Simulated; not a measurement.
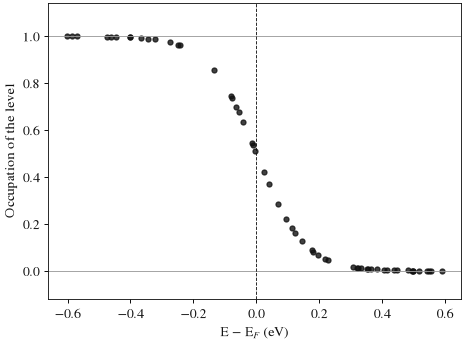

Occupations of the one-electron levels of the k mesh against their energy, from a run on Cr₃SbO, space group P1 (No. 1), 5 atoms in the cell, with the program.

Question: Name the smearing function and its width.

Answer: Fermi-Dirac smearing with a width of 0.075 eV. The occupations stay between 0 and 1 and have long exponential tails; the slope at the Fermi level is 1/(4 × width).

Run time: the run behind this (5 atoms in its input) needed 30 s of wall time on one thread of Intel Xeon 6975P-C (Granite Rapids), with a peak memory of 0.47 GiB. The host was shared, and the program was a development build.
